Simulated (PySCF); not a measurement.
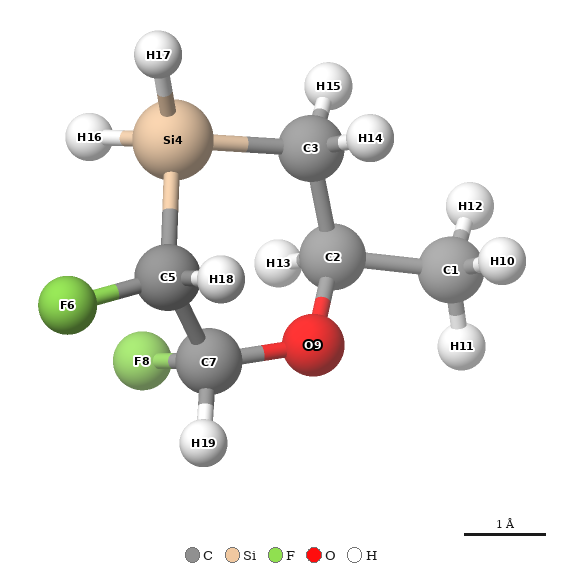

This is the input geometry for a relaxation of C5H10F2OSi. A ball-and-stick model, seen at a tilt.

The start comes from GFN2-xTB. Its atoms were then displaced at random by about 0.01 Å.

Computed with PBE0-D3(BJ)/def2-SVP geometry optimisation, gas phase in PySCF 2.14.0, density-fitted response routines.

```xyz
19

C     2.4784   -0.4754    0.1785
C     1.0172   -0.2017   -0.2733
C     0.5149    1.1872    0.1532
Si   -1.2752    1.4270   -0.2559
C    -1.9494   -0.2540    0.4289
F    -3.2699   -0.5035    0.1167
C    -1.0507   -1.3647   -0.1121
F    -1.1168   -1.3363   -1.5010
O     0.2442   -1.2583    0.3144
H     2.5240   -0.3789    1.2664
H     2.7591   -1.4499   -0.1160
H     3.1271    0.2825   -0.2717
H     0.9366   -0.2644   -1.3752
H     0.6781    1.2931    1.2448
H     1.1560    1.9263   -0.3236
H    -1.5702    1.5014   -1.6807
H    -1.9166    2.5346    0.4931
H    -1.8966   -0.2938    1.5384
H    -1.4209   -2.3642    0.1960
```

Q: Predict the outcome.

A: The energy falls by 0.149 eV in 7 geometry steps. F6 moves most after the best rigid fit: 0.12 Å. Largest moves by element: F 0.12 Å, H 0.11 Å, Si 0.06 Å, C 0.04 Å, O 0.03 Å. Among the contacts that change: C1–H11 1.056 → 1.100 Å, C1–C2 1.554 → 1.513 Å, C3–Si4 1.852 → 1.889 Å, Si4–H16 1.457 → 1.490 Å. Among the angles between lasting bonds that change: F6–C5–H18 105.4° → 108.7°, Si4–C5–H18 111.6° → 108.8°, H11–C1–H12 111.5° → 108.8°. The run took 2.3 min on 1 thread of Arm Neoverse V1, on a shared host.

History of the run:

| step | E − E(0), eV |
| --- | --- |
| 0 | 0.0000 |
| 1 | -0.1236 |
| 2 | -0.1419 |
| 3 | -0.1456 |
| 4 | -0.1473 |
| 5 | -0.1483 |
| 6 | -0.1488 |
| 7 | -0.1490 |

Final geometry:

```xyz
19

C     2.4520   -0.4673    0.1747
C     1.0276   -0.1963   -0.2577
C     0.5387    1.1973    0.1425
Si   -1.3050    1.4140   -0.2092
C    -1.9672   -0.2682    0.3951
F    -3.2624   -0.5297    0.0013
C    -1.0553   -1.3827   -0.0991
F    -1.1107   -1.4103   -1.4737
O     0.2399   -1.2369    0.3333
H     2.5358   -0.4071    1.2706
H     2.7628   -1.4736   -0.1412
H     3.1355    0.2701   -0.2700
H     0.9581   -0.3007   -1.3545
H     0.7144    1.3487    1.2221
H     1.1303    1.9619   -0.3871
H    -1.5856    1.6109   -1.6595
H    -1.9082    2.5335    0.5725
H    -1.9212   -0.2931    1.4996
H    -1.4101   -2.3636    0.2611
```

After the run, drawn alike:

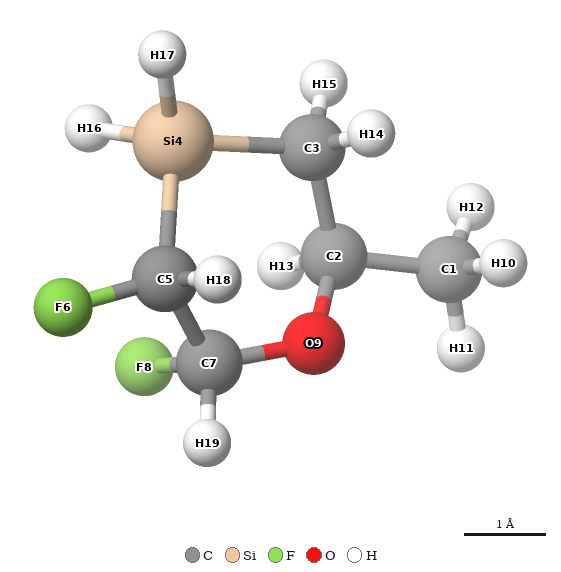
